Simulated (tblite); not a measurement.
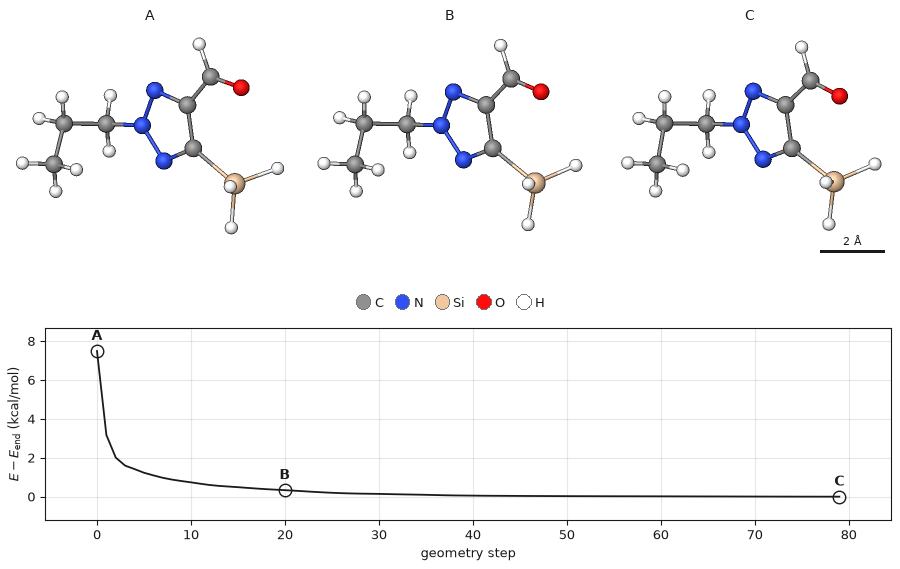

Frames of a relaxation of C₆H₁₁N₃OSi, marked on the history of the run. A ball-and-stick model, seen at a tilt.

Method: GFN2-xTB geometry optimisation, gas phase in tblite. 

Q: What happens along the run?

A: Over 79 geometry steps the energy falls by 7.49 kcal/mol. The largest move after the best rigid fit is that of the O atom, 0.28 Å. By element the largest moves are O 0.28 Å, H 0.23 Å, C 0.12 Å, Si 0.09 Å, N 0.08 Å. Some distances before and after: N–N 1.358 → 1.301 Å, H–Si 1.497 → 1.460 Å, C–O 1.238 → 1.211 Å, C–N 1.457 → 1.434 Å. Bond angles that change, for instance: C–C–N 120.0° → 127.4°, C–C–C 130.8° → 124.2°, C–Si–H 112.0° → 106.0°. From step 0 to 20: an H atom moves most (0.15 Å), energy −7.16 kcal/mol. From step 20 to 79: an H atom moves most (0.18 Å), energy −0.33 kcal/mol.

```json
{"step": "0", "E − E(0), kcal/mol": "0.00"}
{"step": "1", "E − E(0), kcal/mol": "-4.32"}
{"step": "2", "E − E(0), kcal/mol": "-5.48"}
{"step": "3", "E − E(0), kcal/mol": "-5.89"}
{"step": "4", "E − E(0), kcal/mol": "-6.07"}
{"step": "5", "E − E(0), kcal/mol": "-6.26"}
{"step": "6", "E − E(0), kcal/mol": "-6.40"}
{"step": "7", "E − E(0), kcal/mol": "-6.52"}
{"step": "8", "E − E(0), kcal/mol": "-6.61"}
{"step": "9", "E − E(0), kcal/mol": "-6.69"}
{"step": "10", "E − E(0), kcal/mol": "-6.75"}
{"step": "14", "E − E(0), kcal/mol": "-6.97"}
{"step": "17", "E − E(0), kcal/mol": "-7.07"}
{"step": "21", "E − E(0), kcal/mol": "-7.18"}
{"step": "25", "E − E(0), kcal/mol": "-7.29"}
{"step": "28", "E − E(0), kcal/mol": "-7.33"}
{"step": "32", "E − E(0), kcal/mol": "-7.37"}
{"step": "35", "E − E(0), kcal/mol": "-7.39"}
{"step": "39", "E − E(0), kcal/mol": "-7.43"}
{"step": "43", "E − E(0), kcal/mol": "-7.45"}
{"step": "46", "E − E(0), kcal/mol": "-7.46"}
{"step": "50", "E − E(0), kcal/mol": "-7.46"}
{"step": "54", "E − E(0), kcal/mol": "-7.47"}
{"step": "57", "E − E(0), kcal/mol": "-7.47"}
{"step": "61", "E − E(0), kcal/mol": "-7.47"}
{"step": "64", "E − E(0), kcal/mol": "-7.48"}
{"step": "68", "E − E(0), kcal/mol": "-7.48"}
{"step": "72", "E − E(0), kcal/mol": "-7.49"}
{"step": "75", "E − E(0), kcal/mol": "-7.49"}
{"step": "79", "E − E(0), kcal/mol": "-7.49"}
```

Run time: the GFN2-xTB geometry optimisation behind this (22 atoms in its input) needed 0.61 s (wall time) on one thread of Arm Neoverse V2, with a peak memory of 0.18 GiB. The host was shared with other jobs, which can slow a run.
